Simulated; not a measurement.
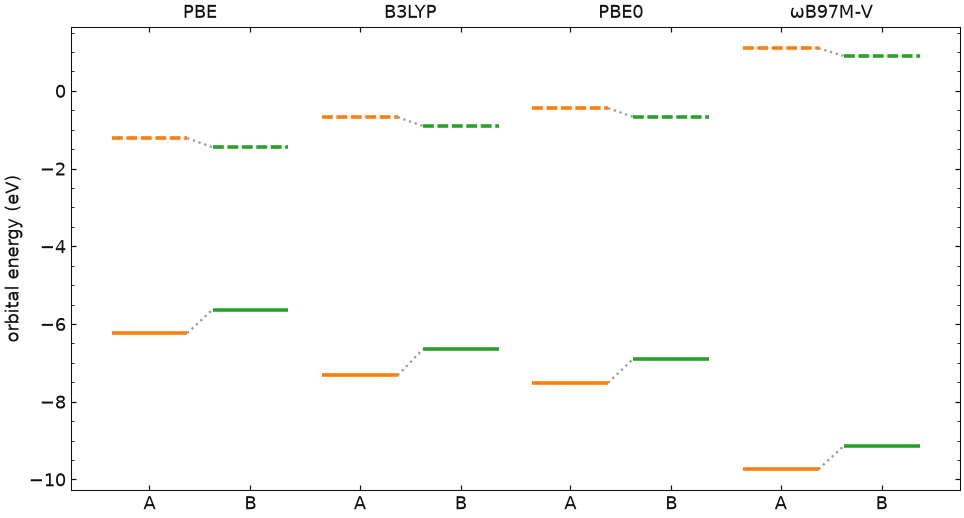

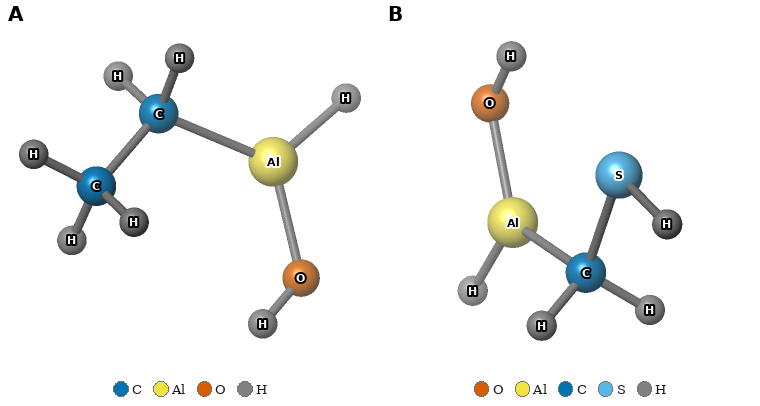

One change: A, C₂H₇AlO (SMILES C[CH2][AlH][OH]), becomes B, CH₅AlOS (SMILES [OH][AlH][CH2]S). CH₃ on C is replaced by SH. HOMO (solid) and LUMO (dashed) computed in def2-TZVPP at PBE0-D4/def2-TZVP geometries, both minima by their frequencies, gas phase. Empty levels above zero depend strongly on the basis.

> What does the change do to HOMO and LUMO?

PBE: the HOMO rises by 0.61 eV, the LUMO falls by 0.23 eV, and the separation goes from 5.02 to 4.18 eV. B3LYP: the HOMO rises by 0.67 eV, the LUMO falls by 0.23 eV, and the separation goes from 6.65 to 5.75 eV. PBE0: the HOMO rises by 0.62 eV, the LUMO falls by 0.23 eV, and the separation goes from 7.07 to 6.22 eV. ωB97M-V: the HOMO rises by 0.60 eV, the LUMO falls by 0.20 eV, and the separation goes from 10.84 to 10.04 eV.

> Do the functionals agree on the effect?

They agree on the direction for both levels; the HOMO shift lies between 0.60 and 0.67 eV and the LUMO shift between −0.23 and −0.20 eV, while the separations themselves differ by up to 5.9 eV between functionals.

Note: one conformer of each flexible molecule.
